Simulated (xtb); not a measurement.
Run report: SnClF2, geometry relaxation (part 1 of 2)

System: SnClF2, multiplicity 2, SMILES [F][Sn]([F])[Cl].
Method: GFN2-xTB (xtb 6.7.1).

The geometry comes from this level: GFN2-xTB.

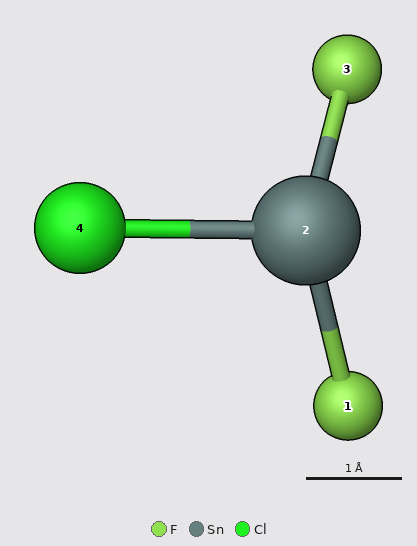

**Figure 1.** The structure as given in the input (ball-and-stick view, seen at a tilt; atoms are numbered from 1 in the order of the input). Sticks mark near contacts. Bond lengths as drawn: Cl–Sn 2.42 Å and F–Sn 2.14 Å.

### The input (struc.xyz)
```
4

F     -1.15430000    -0.48847000     1.64406000
Sn     0.22534000     0.44201000     0.29397000
F      1.88266000    -0.83771000    -0.16016000
Cl    -0.95371000     0.88417000    -1.77788000
```

### File xcontrol
```
$chrg 0
$spin 1
$end
```

Run as:
```bash
xtb struc.xyz -I xcontrol --gfn 2 --opt vtight --parallel 1 > run.log 2> xtb.err
```

### Output
```
* xtb version 6.7.1
   ID    Z sym.   atoms
    1    9 F      1, 3
    2   50 Sn     2
    3   17 Cl     4

           -------------------------------------------------
          |                Calculation Setup                |
           -------------------------------------------------

          program call               : xtb struc.xyz -I xcontrol --gfn 2 --opt vtight --parallel 1
          coordinate file            : struc.xyz
          omp threads                :                     1

           -------------------------------------------------
          |                 G F N 2 - x T B                 |
           -------------------------------------------------

      * Hamiltonian:
        H0-scaling (s, p, d)           1.850000    2.230000    2.230000
        zeta-weighting                 0.500000
      * Dispersion:
        s8                             2.700000
        a1                             0.520000
        a2                             5.000000
        s9                             5.000000
      * Repulsion:
        kExp                           1.500000    1.000000
        rExp                           1.000000
      * Coulomb:
        alpha                          2.000000
        third order                    shell-resolved
        anisotropic                    true
        a3                             3.000000
        a5                             4.000000
        cn-shift                       1.200000
        cn-exp                         4.000000
        max-rad                        5.000000

          ...................................................
          :                      SETUP                      :
          :.................................................:
          :  # basis functions                  28          :
          :  # atomic orbitals                  26          :
          :  # shells                           10          :
          :  # electrons                        25          :
          :  max. iterations                   250          :
          :  Hamiltonian                  GFN2-xTB          :
          :  restarted?                      false          :
          :  GBSA solvation                  false          :
          :  PC potential                    false          :
          :  electronic temp.          300.0000000     K    :
          :  accuracy                    1.0000000          :
          :  -> integral cutoff          0.2500000E+02      :
          :  -> integral neglect         0.1000000E-07      :
          :  -> SCF convergence          0.1000000E-05 Eh   :
          :  -> wf. convergence          0.1000000E-03 e    :
          :  Broyden damping             0.4000000          :
          :  net charge                          0          :
          :  unpaired electrons                  1          :
          ...................................................

 iter      E             dE          RMSdq      gap      omega  full diag
   1    -13.7282692 -0.137283E+02  0.314E+01    3.33       0.0  T
   2    -14.1398044 -0.411535E+00  0.246E+01    5.30       1.0  T
   3    -16.1317370 -0.199193E+01  0.834E+00    7.05       1.0  T
   4    -16.1414348 -0.969781E-02  0.818E+00    6.99       1.0  T
   5    -16.2091957 -0.677610E-01  0.798E+00    5.92       1.0  T
   6    -16.1340436  0.751521E-01  0.600E+00    5.58       1.0  T
   7    -16.2249794 -0.909358E-01  0.352E+00    6.68       1.0  T
   8    -16.2263247 -0.134532E-02  0.180E+00    6.59       1.0  T
   9    -16.2264966 -0.171891E-03  0.996E-01    6.54       1.0  T
  10    -16.2230713  0.342537E-02  0.158E+00    6.44       1.0  T
  11    -16.2231746 -0.103333E-03  0.199E+00    6.50       1.0  T
  12    -16.2266271 -0.345250E-02  0.228E-01    6.68       1.0  T
  13    -16.2266111  0.160286E-04  0.823E-02    6.68       1.0  T
  14    -16.2266249 -0.138934E-04  0.155E-01    6.64       1.0  T
  15    -16.2266265 -0.151962E-05  0.100E-01    6.64       1.0  T
  16    -16.2266345 -0.801127E-05  0.631E-03    6.65       7.9  T
  17    -16.2266345  0.769299E-08  0.150E-02    6.65       3.3  T
  18    -16.2266346 -0.872713E-07  0.261E-03    6.65      19.2  T
  19    -16.2266346 -0.540847E-08  0.126E-03    6.65      39.6  T
  20    -16.2266346 -0.154753E-08  0.914E-04    6.65      54.7  T
  21    -16.2266346 -0.109749E-08  0.297E-04    6.65     168.6  T

   *** convergence criteria satisfied after 21 iterations ***

         #    Occupation            Energy/Eh            Energy/eV
      -------------------------------------------------------------
         1        2.0000           -1.0830439             -29.4711
       ...           ...                  ...                  ...
         7        2.0000           -0.4944618             -13.4550
         8        2.0000           -0.4928431             -13.4109
         9        2.0000           -0.4902508             -13.3404
        10        2.0000           -0.4872797             -13.2596
        11        2.0000           -0.4773459             -12.9892
        12        2.0000           -0.4752529             -12.9323
        13        1.0000           -0.4529305             -12.3249 (HOMO)
        14                         -0.2085983              -5.6762 (LUMO)
        15                         -0.1993959              -5.4258
        16                         -0.1945766              -5.2947
        17                         -0.1417830              -3.8581
        18                         -0.1321785              -3.5968
       ...                                ...                  ...
        26                          0.3381108               9.2005
      -------------------------------------------------------------
                  HL-Gap            0.2443323 Eh            6.6486 eV
             Fermi-level           -0.3974032 Eh          -10.8139 eV

 SCC (total)                   0 d,  0 h,  0 min,  0.003 sec
 SCC setup                      ...        0 min,  0.000 sec (  1.555%)
 Dispersion                     ...        0 min,  0.000 sec (  0.476%)
 classical contributions        ...        0 min,  0.000 sec (  0.217%)
 integral evaluation            ...        0 min,  0.001 sec ( 16.125%)
 iterations                     ...        0 min,  0.002 sec ( 61.555%)
 molecular gradient             ...        0 min,  0.001 sec ( 18.709%)
 printout                       ...        0 min,  0.000 sec (  1.176%)

         :::::::::::::::::::::::::::::::::::::::::::::::::::::
         ::                     SUMMARY                     ::
         :::::::::::::::::::::::::::::::::::::::::::::::::::::
         :: total energy             -16.225676939730 Eh    ::
         :: gradient norm              0.000044024171 Eh/a0 ::
         :: HOMO-LUMO gap              6.648619375491 eV    ::
         ::.................................................::
         :: SCC energy               -16.226633796475 Eh    ::
         :: -> isotropic ES           -0.009075707413 Eh    ::
         :: -> anisotropic ES          0.003490252418 Eh    ::
         :: -> anisotropic XC         -0.001279728642 Eh    ::
         :: -> dispersion             -0.002364283634 Eh    ::
         :: repulsion energy           0.000956856746 Eh    ::
         :: add. restraining           0.000000000000 Eh    ::
         :: total charge               0.000000000797 e     ::
         :::::::::::::::::::::::::::::::::::::::::::::::::::::

      -----------------------------------------------------------
     |                   =====================                   |
     |                        A N C O P T                        |
     |                   =====================                   |
     |               Approximate Normal Coordinate               |
     |                Rational Function Optimizer                |
      -----------------------------------------------------------
      -----------------------------------------------------------
     |                   =====================                   |
     |                        A N C O P T                        |
     |                   =====================                   |
     |               Approximate Normal Coordinate               |
     |                Rational Function Optimizer                |
      -----------------------------------------------------------

          ...................................................
          :                      SETUP                      :
          :.................................................:
          :   optimization level         verytight          :
          :   max. optcycles                   200          :
          :   ANC micro-cycles                  20          :
          :   degrees of freedom                 6          :
          :.................................................:
          :   RF solver                   davidson          :
          :   write xtbopt.log                true          :
          :   linear?                        false          :
          :   energy convergence         0.1000000E-06 Eh   :
          :   grad. convergence          0.2000000E-03 Eh/α :
          :   maxmium RF displ.          1.0000000          :
          :   Hlow (freq-cutoff)         0.1000000E-01      :
          :   Hmax (freq-cutoff)         5.0000000          :
          :   S6 in model hess.         20.0000000          :
          ...................................................

generating ANC from exact Hessian ...
Using Lindh-Hessian (1995)
 Shifting diagonal of input Hessian by    9.0187632560958346E-003
 Lowest  eigenvalues of input Hessian
    0.000000    0.000000    0.000000    0.000000    0.000000    0.000000
    0.010000    0.010083    0.011276    0.064508    0.184893    0.257041
 Highest eigenvalues
    0.010000    0.010083    0.011276    0.064508    0.184893    0.257041

........................................................................
.............................. CYCLE    1 ..............................
........................................................................

 iter      E             dE          RMSdq      gap      omega  full diag
   1    -16.2266346 -0.162266E+02  0.649E-05    6.65       0.0  T
   2    -16.2266346 -0.163425E-12  0.435E-05    6.65    1149.7  T
   3    -16.2266346 -0.252598E-11  0.190E-05    6.65    2630.5  T
     SCC iter.                  ...        0 min,  0.000 sec
     gradient                   ...        0 min,  0.001 sec
 * total energy  :   -16.2256769 Eh     change       -0.1267324E-09 Eh
   gradient norm :     0.0000443 Eh/α   predicted     0.0000000E+00 (-100.00%)
   displ. norm   :     0.0011525 α      lambda       -0.2129801E-07
   maximum displ.:     0.0006334 α      in ANC's #1, #3, #2, ...

   *** GEOMETRY OPTIMIZATION CONVERGED AFTER 1 ITERATIONS ***

------------------------------------------------------------------------
 total energy gain   :        -0.0000000 Eh       -0.0000 kcal/mol
 total RMSD          :         0.0000000 a0        0.0000 Å
 total power (kW/mol):        -0.0000003 (step)   -0.0002 (real)
------------------------------------------------------------------------
```

The xtb run behind this (4 atoms in its input) took 0.03 s of wall time on one thread of Intel Xeon 6975P-C (Granite Rapids). The host was shared with other jobs.
